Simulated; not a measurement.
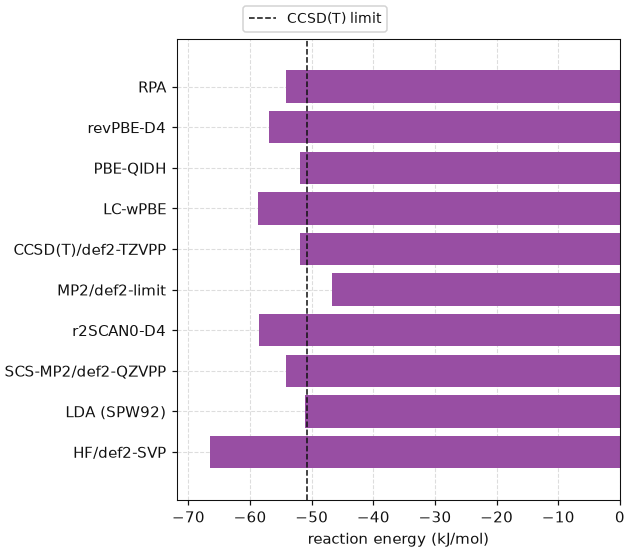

Electronic reaction energy of AlGeNH₄O ([NH2][GeH]1[O][AlH]1) + HF (F) → AlGeH₂OF ([F][GeH]1[O][AlH]1) + NH₃ (N) (SMILES in brackets) at several levels (functionals in def2-TZVPP unless a basis is named), isolated molecules at PBE0-D4 triple-zeta geometries, minima by their frequencies, no zero-point or thermal terms. The line is frozen-core CCSD(T) at the basis limit (MP2 extrapolated from triple and quadruple zeta, plus CCSD(T) less MP2 in a smaller set). RPA and PBE-QIDH hold a correlation term that converges slowly with the basis, so part of the distance to the limit is basis error. No dispersion term is added to PBE-QIDH and LC-wPBE. The distance of CCSD(T)/def2-TZVPP, SCS-MP2/def2-QZVPP and HF/def2-SVP to the limit includes basis error.

Question: Which level comes closest to the line (CCSD(T) limit), and which misses most?

Answer: Closest LDA (SPW92) (−51.1 kJ/mol), against −50.8 kJ/mol; farthest HF/def2-SVP (−66.6 kJ/mol).

Question: What range do the values span, the line included?

Answer: From −66.6 kJ/mol (HF/def2-SVP) to −46.8 kJ/mol (MP2/def2-limit).

Note: no scalar relativity up to krypton; outer-core shells are correlated without core-valence functions, which makes the correlated values less sure.
